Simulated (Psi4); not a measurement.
**Excited-state calculation of C₂H₃S (part 1 of 3)**

System: C₂H₃S, multiplicity 2, SMILES [CH]1CS1.
Method: EOM-CCSD/3-21G, UHF (Psi4 1.11).

The geometry comes from this level: GFN2-xTB.

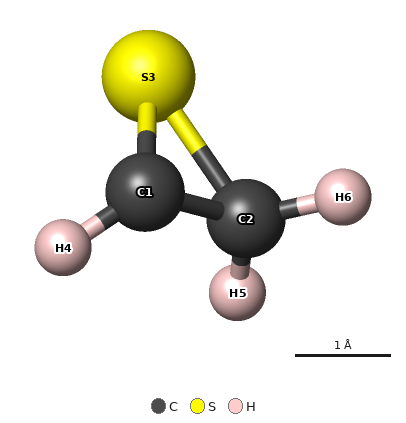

Fig. 1: The structure (ball-and-stick view, seen at a tilt; atoms are numbered from 1 in the order of the input). Bond lengths as drawn: C–C 1.46 Å, C–H 1.07 to 1.09 Å and C–S 1.72 to 1.83 Å.

### Results in brief

```tsv
quantity	value
outcome	converged
total energy	−472.756339 hartree
SCF energy	−472.502057 hartree
MP2 energy	−472.728498 hartree
CCSD energy	−472.756339 hartree
basis functions	37
T1 diagnostic	0.022
⟨S²⟩	0.766
hardware	1 thread of AMD EPYC (Zen 3), 64 GiB of memory available, shared host
wall time	45 s
peak memory	0.2 GiB
```

### Remarks

Settings chosen away from the usual ones: df_scf_guess set to false.

### The input (job.in)
```
memory 1600 mb

molecule {
  0 2
  C
  C 1 r2
  S 1 r3 2 a3
  H 1 r4 2 a4 3 d4
  H 2 r5 1 a5 4 d5
  H 2 r6 5 a6 1 d6

  r2 = 1.457008
  r3 = 1.715194
  a3 = 69.90797
  r4 = 1.072245
  a4 = 129.41999
  d4 = 118.65659
  r5 = 1.087111
  a5 = 122.08798
  d5 = 13.77863
  r6 = 1.082487
  a6 = 114.11525
  d6 = 153.61407
  symmetry c1
}

set globals {
  reference       uhf
  scf_type        pk
  roots_per_irrep [3]
  df_scf_guess    false
}

result, w = energy("eom-ccsd/3-21G", return_wfn=True)
print_variables()
```

Run as:
```bash
psi4 -n 1 job.in job.out
```

### The program's output
```
Psi4 1.11 release

   => Loading Basis Set <=

    Name: 3-21G
    Role: ORBITAL
    Keyword: BASIS

         ---------------------------------------------------------
                                   SCF
                              UHF Reference
                        1 Threads,   1525 MiB Core
         ---------------------------------------------------------

  ==> Geometry <==

    Molecular point group: c1
    Full point group: C1

    Geometry (in Angstrom), charge = 0, multiplicity = 2:

       Center              X                  Y                   Z               Mass
    ------------   -----------------  -----------------  -----------------  -----------------
         C           -0.011748346907    -0.858594066026    -0.672495380570    12.000000000000
         C           -0.011748346907    -0.858594066026     0.784512619430    12.000000000000
         S           -0.011748346907     0.752216738161    -0.083276396872    31.972071174400
         H            0.715112469590    -1.255823264235    -1.353371035559     1.007825032230
         H            0.878410553701    -1.095080412948     1.362008650334     1.007825032230
         H           -0.941049341618    -1.066028226982     1.299438667778     1.007825032230

  Running in c1 symmetry.

  Rotational constants: A =      0.85227  B =      0.39490  C =      0.28928 [cm^-1]
  Rotational constants: A =  25550.52005  B =  11838.85455  C =   8672.34219 [MHz]
  Nuclear repulsion =   94.399014446247151

  Charge       = 0
  Multiplicity = 2
  Electrons    = 31
  Nalpha       = 16
  Nbeta        = 15

  ==> Algorithm <==

  SCF Algorithm Type is PK.
  DIIS enabled.
  MOM disabled.
  Fractional occupation disabled.
  Guess Type is SAD.
  Energy threshold   = 1.00e-08
  Density threshold  = 1.00e-08
  Integral threshold = 1.00e-12

  ==> Primary Basis <==

  Basis Set: 3-21G
    Blend: 3-21G
    Number of shells: 23
    Number of basis functions: 37
    Number of Cartesian functions: 37
    Spherical Harmonics?: false
    Max angular momentum: 1

  ==> Integral Setup <==

  Using in-core PK algorithm.
   Calculation information:
      Number of atoms:                   6
      Number of AO shells:              23
      Number of primitives:             42
      Number of atomic orbitals:        37
      Number of basis functions:        37

      Integral cutoff                 1.00e-12
      Number of threads:                 1

  Performing in-core PK
  Using 494912 doubles for integral storage.
  We computed 37201 shell quartets total.
  Whereas there are 38226 unique shell quartets.

  ==> DiskJK: Disk-Based J/K Matrices <==

    J tasked:                  Yes
    K tasked:                  Yes
    wK tasked:                  No
    Memory [MiB]:             1144
    Schwarz Cutoff:          1E-12

  Minimum eigenvalue in the overlap matrix is 2.1423074427E-02.
  Reciprocal condition number of the overlap matrix is 4.9270349579E-03.
    Using symmetric orthogonalization.

  ==> Pre-Iterations <==

  SCF Guess: Superposition of Atomic Densities via on-the-fly atomic UHF (no occupation information).

   -------------------------
    Irrep   Nso     Nmo
   -------------------------
     A         37      37
   -------------------------
    Total      37      37
   -------------------------

  ==> Iterations <==

                        Total Energy        Delta E     RMS |[F,P]|

   @UHF iter SAD:  -472.23289938486317   -4.72233e+02   0.00000e+00
   @UHF iter   1:  -472.46883567614987   -2.35936e-01   4.38795e-03 ADIIS/DIIS
   @UHF iter   2:  -472.49437303824277   -2.55374e-02   1.45401e-03 ADIIS/DIIS
   @UHF iter   3:  -472.49924946458702   -4.87643e-03   7.05049e-04 ADIIS/DIIS
   @UHF iter   4:  -472.50088673825616   -1.63727e-03   4.60403e-04 ADIIS/DIIS
   @UHF iter   5:  -472.50184789346798   -9.61155e-04   1.92590e-04 ADIIS/DIIS
   @UHF iter   6:  -472.50201690476189   -1.69011e-04   8.84693e-05 DIIS
   @UHF iter   7:  -472.50204390040960   -2.69956e-05   4.83688e-05 DIIS
   @UHF iter   8:  -472.50205474556395   -1.08452e-05   2.20516e-05 DIIS
   @UHF iter   9:  -472.50205697843774   -2.23287e-06   9.01575e-06 DIIS
   @UHF iter  10:  -472.50205735628765   -3.77850e-07   3.72938e-06 DIIS
   @UHF iter  11:  -472.50205743195670   -7.56690e-08   2.08582e-06 DIIS
   @UHF iter  12:  -472.50205746496295   -3.30062e-08   1.07743e-06 DIIS
   @UHF iter  13:  -472.50205747504288   -1.00799e-08   3.84021e-07 DIIS
   @UHF iter  14:  -472.50205747595925   -9.16373e-10   1.22617e-07 DIIS
   @UHF iter  15:  -472.50205747601922   -5.99698e-11   5.08701e-08 DIIS
   @UHF iter  16:  -472.50205747602911   -9.89075e-12   2.42097e-08 DIIS
   @UHF iter  17:  -472.50205747603110   -1.98952e-12   5.99433e-09 DIIS
  Energy and wave function converged.

  ==> Post-Iterations <==

   @Spin Contamination Metric:   1.554697337E-02
   @S^2 Expected:                7.500000000E-01
   @S^2 Observed:                7.655469734E-01
   @S   Expected:                5.000000000E-01
   @S   Observed:                5.000000000E-01

    Orbital Energies [Eh]
    ---------------------

    Alpha Occupied:

       1A    -91.312174     2A    -11.245131     3A    -11.234800
       4A     -8.916135     5A     -6.590960     6A     -6.588516
       7A     -6.585718     8A     -1.203995     9A     -0.865083
      10A     -0.833370    11A     -0.678801    12A     -0.631621
      13A     -0.490006    14A     -0.466364    15A     -0.421386
      16A     -0.338077

    Alpha Virtual:

      17A      0.160988    18A      0.238812    19A      0.284878
      20A      0.293784    21A      0.345967    22A      0.417147
      23A      0.651139    24A      0.715621    25A      0.729240
      26A      0.754083    27A      0.915349    28A      0.941526
      29A      0.961660    30A      0.978220    31A      1.072225
      32A      1.175085    33A      1.299065    34A      1.320570
      35A      1.329197    36A      1.843265    37A      1.947164

    Beta Occupied:

       1A    -91.311307     2A    -11.237843     3A    -11.218038
       4A     -8.915146     5A     -6.591688     6A     -6.586884
       7A     -6.581992     8A     -1.175140     9A     -0.859314
      10A     -0.778922    11A     -0.651884    12A     -0.610108
      13A     -0.455457    14A     -0.441517    15A     -0.368607

    Beta Virtual:

      16A      0.115685    17A      0.170180    18A      0.257418
      19A      0.295394    20A      0.302990    21A      0.357904
      22A      0.440033    23A      0.655885    24A      0.719720
      25A      0.737996    26A      0.761157    27A      0.934654
      28A      0.972335    29A      0.985770    30A      1.052487
      31A      1.086486    32A      1.195761    33A      1.303968
      34A      1.326951    35A      1.337093    36A      1.882224
      37A      1.946108

    Final Occupation by Irrep:
              A
    DOCC [    15 ]
    SOCC [     1 ]
    NA   [    16 ]
    NB   [    15 ]

  @UHF Final Energy:  -472.50205747603110

   => Energetics <=

    Nuclear Repulsion Energy =             94.3990144462471505
    One-Electron Energy =                -837.6161593875334574
    Two-Electron Energy =                 270.7150874652551806
    Total Energy =                       -472.5020574760310978

  UHF NO Occupations:
  HONO-2 :   14  A 1.9982380
  HONO-1 :   15  A 1.9959868
  HONO-0 :   16  A 1.0000000
  LUNO+0 :   17  A 0.0040132
  LUNO+1 :   18  A 0.0017620
  LUNO+2 :   19  A 0.0009158
  LUNO+3 :   20  A 0.0008218

Computation Completed

Properties will be evaluated at   0.000000,   0.000000,   0.000000 [a0]

Properties computed using the SCF density matrix

 Multipole Moments:

 ------------------------------------------------------------------------------------
     Multipole            Electronic (a.u.)      Nuclear  (a.u.)        Total (a.u.)
 ------------------------------------------------------------------------------------

 L = 1.  Multiply by 2.5417464519 to convert [e a0] to [Debye]
 Dipole X            :         -0.3443401            0.6113641            0.2670240
 Dipole Y            :          2.5020429           -3.1834192           -0.6813762
 Dipole Z            :         -1.0075806            1.2240840            0.2165035
 Magnitude           :                                                    0.7631836

 ------------------------------------------------------------------------------------

	total time  =          1 seconds =       0.02 minutes
 MINTS: Wrapper to libmints.

   Calculation information:
      Number of threads:                 1
      Number of atoms:                   6
      Number of AO shells:              23
      Number of SO shells:              23
      Number of primitives:             42
      Number of atomic orbitals:        37
      Number of basis functions:        37

      Number of irreps:                  1
      Integral cutoff                 1.00e-12
      Number of functions per irrep: [  37 ]

 OEINTS: Overlap, kinetic, potential, dipole, and quadrupole integrals
         stored in file 35.

      Computing two-electron integrals...done
      Computed 183159 non-zero two-electron integrals.
        Stored in file 33.

	Wfn Parameters:
	--------------------
	Wavefunction         = CCSD
	Number of irreps     = 1
	Number of MOs        = 37
	Number of active MOs = 37
	AO-Basis             = NONE
	Semicanonical        = false
	Reference            = UHF
	Print Level          = 1

	IRREP	# MOs	# FZDC	# DOCC	# SOCC	# VIRT	# FZVR
	-----	-----	------	------	------	------	------
	 A	   37	    0	    15	    1	    21	    0
	Transforming integrals...
	IWL integrals will be deleted.
	(OO|OO)...
	Presorting SO-basis two-electron integrals.
	Sorting File: SO Ints (nn|nn) nbuckets = 1
	Constructing frozen core operators
	Starting AA/AB first half-transformation.
	Sorting AA/AB half-transformed integrals.
	Starting BB first half-transformation.
	Sorting BB half-transformed integrals.
	First half integral transformation complete.
	Starting AA second half-transformation.
	Starting AB second half-transformation.
	Starting BB second half-transformation.
	Two-electron integral transformation complete.
	(OO|OV)...
	Starting AA second half-transformation.
	Starting AB second half-transformation.
	Starting BB second half-transformation.
	Two-electron integral transformation complete.
	(OO|VV)...
	Starting AA second half-transformation.
	Starting AB second half-transformation.
	Starting BB second half-transformation.
	Two-electron integral transformation complete.
	(OV|OO)...
	Starting AA/AB first half-transformation.
	Sorting AA/AB half-transformed integrals.
	Starting BB first half-transformation.
	Sorting BB half-transformed integrals.
	First half integral transformation complete.
	Starting AA second half-transformation.
	Starting AB second half-transformation.
	Starting BB second half-transformation.
	Two-electron integral transformation complete.
	(OV|OV)...
	Starting AA second half-transformation.
	Starting AB second half-transformation.
	Starting BB second half-transformation.
	Two-electron integral transformation complete.
	(OV|VV)...
	Starting AA second half-transformation.
	Starting AB second half-transformation.
	Starting BB second half-transformation.
	Two-electron integral transformation complete.
	(VV|OO)...
	Starting AA/AB first half-transformation.
	Sorting AA/AB half-transformed integrals.
	Starting BB first half-transformation.
	Sorting BB half-transformed integrals.
	First half integral transformation complete.
	Starting AA second half-transformation.
	Starting AB second half-transformation.
	Starting BB second half-transformation.
	Two-electron integral transformation complete.
	(VV|OV)...
	Starting AA second half-transformation.
	Starting AB second half-transformation.
	Starting BB second half-transformation.
	Two-electron integral transformation complete.
	(VV|VV)...
	Starting AA second half-transformation.
	Starting AB second half-transformation.
	Starting BB second half-transformation.
	Two-electron integral transformation complete.
	Frozen core energy     =      0.00000000000000

	Size of irrep 0 of <AB|CD> integrals:      0.044 (MW) /      0.353 (MB)
	Total:                                     0.044 (MW) /      0.353 (MB)

	Size of irrep 0 of <ab|cd> integrals:      0.053 (MW) /      0.427 (MB)
	Total:                                     0.053 (MW) /      0.427 (MB)

	Size of irrep 0 of <Ab|Cd> integrals:      0.213 (MW) /      1.708 (MB)
	Total:                                     0.213 (MW) /      1.708 (MB)

	Size of irrep 0 of <IA|BC> integrals:      0.148 (MW) /      1.185 (MB)
	Total:                                     0.148 (MW) /      1.185 (MB)

	Size of irrep 0 of <ia|bc> integrals:      0.160 (MW) /      1.278 (MB)
	Total:                                     0.160 (MW) /      1.278 (MB)

	Size of irrep 0 of <Ia|Bc> integrals:      0.163 (MW) /      1.301 (MB)
	Total:                                     0.163 (MW) /      1.301 (MB)

	Size of irrep 0 of <iA|bC> integrals:      0.146 (MW) /      1.164 (MB)
	Total:                                     0.146 (MW) /      1.164 (MB)

	Size of irrep 0 of tIjAb amplitudes:       0.111 (MW) /      0.887 (MB)
	Total:                                     0.111 (MW) /      0.887 (MB)

	Nuclear Rep. energy          =     94.39901444624715
	SCF energy                   =   -472.50205747603110
	One-electron energy          =   -837.61615973314633
	Two-electron (AA) energy     =     61.20496739328171
	Two-electron (BB) energy     =     56.10944105161245
	Two-electron (AB) energy     =    153.40067936597359
	Two-electron energy          =    270.71508781086777
	Reference energy             =   -472.50205747603150

	total time  =          1 seconds =       0.02 minutes
            **************************
            *                        *
            *        CCENERGY        *
            *                        *
            **************************

    Nuclear Rep. energy (wfn)     =   94.399014446247151
    SCF energy          (wfn)     = -472.502057476031098
    Reference energy    (file100) = -472.502057476031496

    Input parameters:
    -----------------
    Wave function   =     CCSD
    Reference wfn   =     UHF
    Brueckner       =     No
    Memory (Mbytes) =     1600.0
    Maxiter         =     50
    R_Convergence   =     1.0e-07
    E_Convergence   =     1.0e-06
    Restart         =     Yes
    DIIS            =     Yes
    AO Basis        =     NONE
    ABCD            =     NEW
    Cache Level     =     2
    Cache Type      =     LRU
    Print Level     =     1
    Num. of threads =     1
    # Amps to Print =     10
    Print MP2 Amps? =     No
    Analyze T2 Amps =     No
    Print Pair Ener =     No
    Local CC        =     No
    SCS-MP2         =     False
    SCSN-MP2        =     False
    SCS-CCSD        =     False
```
